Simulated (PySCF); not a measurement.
# C4H7N (SMILES CC1=CC1N): levels of theory compared

Wanted: a comparison of 5 runs (HF/3-21G, HF/def2-SVP, B2PLYP/6-31G*, B3LYP/6-31G*) of C4H7N. The job is set up through a Python script.

Program for the calculation: PySCF 2.14.0.

## (1) The molecule

C4H7N has 12 atoms, charge 0, and is taken as a singlet. SMILES: `CC1=CC1N`. Geometry: relaxed at GFN2-xTB. This is one conformer, not always the lowest.

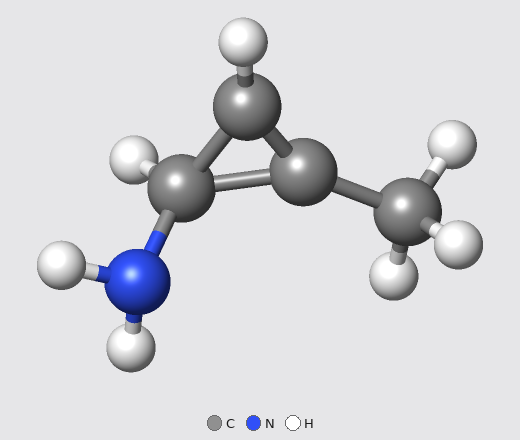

The structure, seen from a chosen angle (carbon grey, nitrogen blue, hydrogen white).

## (2) Energy and gradient at HF/3-21G (run 1)

job.py

```python
from pyscf import gto, scf

system = gto.M(
    atom='''
C     -2.316653    -0.867611     2.523162
C     -0.449471     0.490516     0.984283
C      0.552140     2.576283     0.139972
C      1.706083     0.180072    -0.821615
N      1.143247    -0.587932    -3.379832
H     -2.183352    -0.266810     4.489857
H     -4.217888    -0.443897     1.854577
H     -2.013711    -2.898840     2.419133
H      0.607982     4.579090     0.037889
H      3.558222    -0.403702    -0.089743
H      2.421117     0.140898    -4.610497
H      1.192266    -2.498067    -3.547186
''',
    max_memory=1860,
    basis='3-21g',
    charge=0,
    spin=0,
    verbose=3,
    unit='bohr',
)

mf = scf.RHF(system)
mf.conv_tol = 1e-10
mf.kernel()
if not mf.converged:
    mf = mf.newton().run(mf.mo_coeff, mf.mo_occ)

energy = mf.e_tot
print('E = %.10f Eh' % energy)
grad = mf.nuc_grad_method().kernel()
dip = mf.dip_moment()
pop, q = mf.mulliken_pop()
```

The run is started by

```bash
$ OMP_NUM_THREADS=1 python job.py
```

The program printed:

```text
converged SCF energy = -208.702045685549
[... 9 lines left out ...]
Dipole moment(X, Y, Z, Debye):  0.64800, -0.54297,  0.84178
[... 72 lines left out ...]
charge of   11H =      0.27994
```

It took 5.4 s on 1 thread of Intel Xeon at 2.50GHz (Skylake/Cascade Lake), shared host; peak memory 0.13 GiB.

## (3) Energy and gradient at HF/def2-SVP (run 2)

run.py

```python
import pyscf.grad
from pyscf import gto, scf

system = gto.M(
    atom='''
C   -1.225920  -0.459120   1.335200
C   -0.237850   0.259570   0.520860
C    0.292180   1.363310   0.074070
C    0.902820   0.095290  -0.434780
N    0.604980  -0.311120  -1.788530
H   -1.155380  -0.141190   2.375930
H   -2.232010  -0.234900   0.981400
H   -1.065610  -1.534000   1.280150
H    0.321730   2.423150   0.020050
H    1.882930  -0.213630  -0.047490
H    1.281200   0.074560  -2.439770
H    0.630920  -1.321920  -1.877090
''',
    basis='def2-svp',
    verbose=4,
    charge=0,
    spin=0,
    max_memory=1860,
)

mf = scf.RHF(system)
mf.conv_tol = 1e-10
mf.kernel()
if not mf.converged:
    mf = mf.newton().run(mf.mo_coeff, mf.mo_occ)

etot = mf.e_tot
print(f'total energy: {etot:.8f} hartree')
grad = mf.Gradients().kernel()
dip = mf.dip_moment()
pop, q = mf.mulliken_pop()
```

The run is started by

```bash
$ OMP_NUM_THREADS=1 python run.py
```

The program printed:

```text
PySCF version 2.14.0

[... 68 lines left out ...]
converged SCF energy = -209.742350534672
total energy: -209.74235053 hartree
[... 11 lines left out ...]
Dipole moment(X, Y, Z, Debye):  0.46355, -0.52903,  0.68359
[... 118 lines left out ...]
charge of   11H =      0.10623
```

Run time: 26 s. Hardware: 1 thread of Intel Xeon at 2.50GHz (Skylake/Cascade Lake), shared host; peak memory 0.23 GiB.

Runs 3 to 4 aren't shown in full; the table further down has their settings and results.

## (4) Energy and forces at B3LYP/6-31G(d) (Cartesian functions) (run 5)

job.py

```python
import pyscf.grad
from pyscf import gto, dft

mol = gto.Mole()
mol.atom = '''
C     -1.225920    -0.459120     1.335200
C     -0.237850     0.259570     0.520860
C      0.292180     1.363310     0.074070
C      0.902820     0.095290    -0.434780
N      0.604980    -0.311120    -1.788530
H     -1.155380    -0.141190     2.375930
H     -2.232010    -0.234900     0.981400
H     -1.065610    -1.534000     1.280150
H      0.321730     2.423150     0.020050
H      1.882930    -0.213630    -0.047490
H      1.281200     0.074560    -2.439770
H      0.630920    -1.321920    -1.877090
'''
mol.cart = True
mol.spin = 0
mol.verbose = 4
mol.basis = '6-31g*'
mol.max_memory = 1860
mol.build()

ks = dft.RKS(mol)
ks.xc = 'b3lyp'
ks.conv_tol = 1e-10
ks.grids.level = 5
ks.kernel()
if not ks.converged:
    ks = ks.newton().run(ks.mo_coeff, ks.mo_occ)

e_final = ks.e_tot
print('Final energy', e_final)
grad = ks.Gradients().kernel()
dip = ks.dip_moment()
pop, q = ks.mulliken_pop()
```

The run is started by

```bash
$ OMP_NUM_THREADS=1 python job.py
```

The program printed:

```text
PySCF version 2.14.0

[... 83 lines left out ...]
converged SCF energy = -211.288114181457
Final energy -211.28811418145716
[... 12 lines left out ...]
Dipole moment(X, Y, Z, Debye):  0.44470, -0.51454,  0.68222
[... 102 lines left out ...]
charge of   11H =      0.28758
```

Run time: 75 s. Hardware: 1 thread of Intel Xeon at 2.50GHz (Skylake/Cascade Lake), shared host; peak memory 0.91 GiB.

## (5) The series

```csv
run,level,task,frozen core orbitals,energy (Eh),dipole moment (D),HOMO energy (eV),LUMO energy (eV),wall time
1,HF/3-21G,gradient,–,-208.702046,1.19,-9.35,5.06,5.4 s
2,HF/def2-SVP,gradient,–,-209.742351,0.98,-9.46,4.69,26 s
3,B2PLYP/6-31G* (spherical functions),energy,5,-211.031104,1.00,-7.60,2.52,45 s
4,B3LYP/6-31G* (spherical functions),gradient,–,-211.284009,0.96,-5.97,0.74,73 s
5,B3LYP/6-31G* (Cartesian functions),gradient,–,-211.288114,0.96,-5.98,0.74,75 s
```

## (6) Outcome

| quantity | value |
| --- | --- |
| run 5: total energy | -211.28811 Eh |
| run 5: dipole moment | 0.96 D |
| run 5: HOMO energy | -5.98 eV |
| run 5: LUMO energy | 0.74 eV |
| run 5: HOMO–LUMO gap | 6.72 eV |
| run 5: largest force on an atom | 0.946 eV/Å |

**Reading.** The dipole moment (its size) runs from 0.96 D (B3LYP/6-31G*) to 1.19 D (HF/3-21G). The two ends differ in method and basis. The HOMO–LUMO gap runs from 6.71 eV (B3LYP/6-31G*) to 14.40 eV (HF/3-21G). Totals of different functionals can't be ranked against each other. All runs together took 3.7 min, the longest 75 s.
